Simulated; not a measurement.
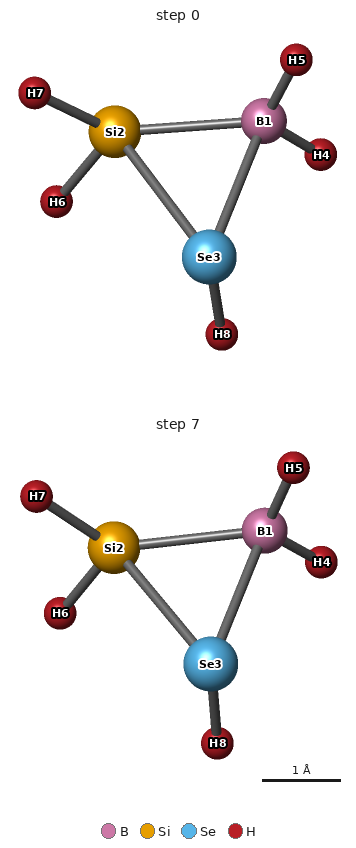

The structure of BSiH₅Se before (top) and after (bottom) a relaxation, at one scale.

The picture is a ball-and-stick view, seen face on.

Level of theory: RKS PBE0-D4/def2-TZVP. Set-up: force threshold 0.005 eV/Å; at most 200 steps.

**Describe what moved and what it gained.**

The atom that moves furthest after the best rigid fit is Si2 (0.11 Å). Largest moves by element: Si 0.11 Å, H 0.08 Å, Se 0.03 Å, B 0.01 Å. Some distances before and after: Si2–Se3 2.479 → 2.389 Å, B1–Se3 2.244 → 2.216 Å, Se3–H8 1.443 → 1.469 Å, B1–Si2 1.930 → 1.951 Å. Among the angles between lasting bonds that change: H6–Si2–H7 103.5° → 110.1°, Se3–Si2–H7 101.2° → 106.1°, Se3–Si2–H6 102.1° → 106.4°. After 7 geometry steps the energy has fallen by 2.56 kcal/mol. The largest force component goes from 0.74 to 0.0036 eV/Å. The run took roughly 24 core-seconds on a shared host.
